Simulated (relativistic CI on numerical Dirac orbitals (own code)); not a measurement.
## Relativistic CI calculation for Pa⁴⁺

System: Pa⁴⁺.
Method: Dirac-Coulomb-Breit CI, KLI orbitals optimised for each configuration, model QED (radiative potential, 1s self-energy scaled to tabulated hydrogen-like ionisation energies), multiplet model of core-to-valence dipole absorption in a parametric crystal field (relativistic CI on numerical Dirac orbitals, in-house).

The input:
```
atom Pa  Z=91  charge=4  electrons=87
nucleus A=231  rms_radius_fm=5.6995
hamiltonian dirac-coulomb  breit=on  qed=on  c_scale=1
orbitals kli  potential=per-configuration
slater_scale 1
correlation none
mixing on
configurations
  [Rn] 5f
  [Ar] 3d9 4s2 4p6 4d10 4f14 5s2 5p6 5d10 5f2 6s2 6p6
end
absorption M4,5 T=300 lorentz=1.8 gauss=0.5
crystal_field C2v B20=60 B22=-600 B40=1300 B42=80 B44=-2250 B60=560 B62=-580 B64=-410 B66=560
```

The program writes its results to a structured record and prints no log; tables and figures of this report are taken from that record.

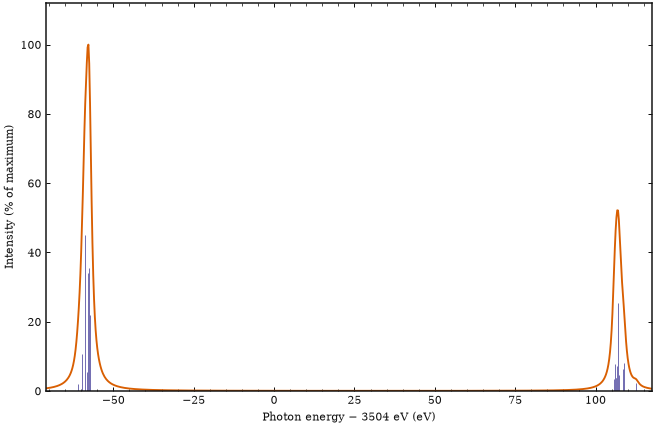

Fig. 1: M₄,₅ X-ray absorption of Pa⁴⁺ (protactinium, Z = 91), [Rn] 5f, in a field of C2v symmetry with B20 = 60, B22 = −600, B40 = 1,300, B42 = 80, B44 = −2,250, B60 = 560, B62 = −580, B64 = −410, B66 = 560 cm⁻¹ (Wybourne parameters). Sticks are the strongest transitions, on a scale of their own. Multiplet model: relativistic Dirac–Coulomb–Breit theory, one configuration a step, Slater integrals scaled by 1, 300 K, Voigt broadening (Lorentzian 1.8 eV, Gaussian 0.5 eV full widths), computed with a radial Dirac CI code. The main maxima lie at 3446.2 eV (100) and 3610.9 eV (52), heights in % of the largest; the centroid is at 3504.0 eV. The lower edge holds 0.65 of the intensity (branching ratio, edges parted at 3529 eV), and the core spin-orbit splitting of the orbitals is 172 eV. The ground state has S = 0.50.

Results in brief:

| quantity | value |
| --- | --- |
| outcome | converged |
| hardware | 1 CPU thread, shared host |
| CPU time | 0.86 s |

Remarks:

To bear in mind: free-ion energies, so absolute edge positions are off by a few eV from solids.
